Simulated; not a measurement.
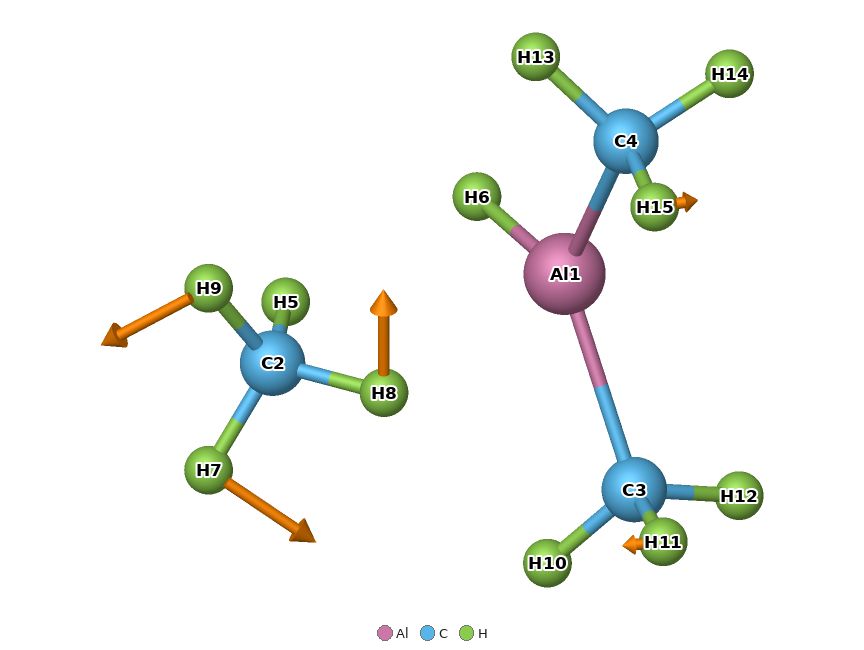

The arrows show one normal mode. Harmonic vibrations computed with RKS PBE0-D4/def2-TZVP at a stationary point of the same level. It is a saddle point of order 1.

### At what wavenumber does it lie?

43i cm⁻¹; it is mode 1 of 39 counted from the lowest.

Run time: the PBE0-D4/def2-TZVP vibrational analysis behind this (15 atoms in its input) needed 81 s of wall time on 8 threads of Arm Neoverse V2. The host was shared, so the time is rough. The program was a development build.
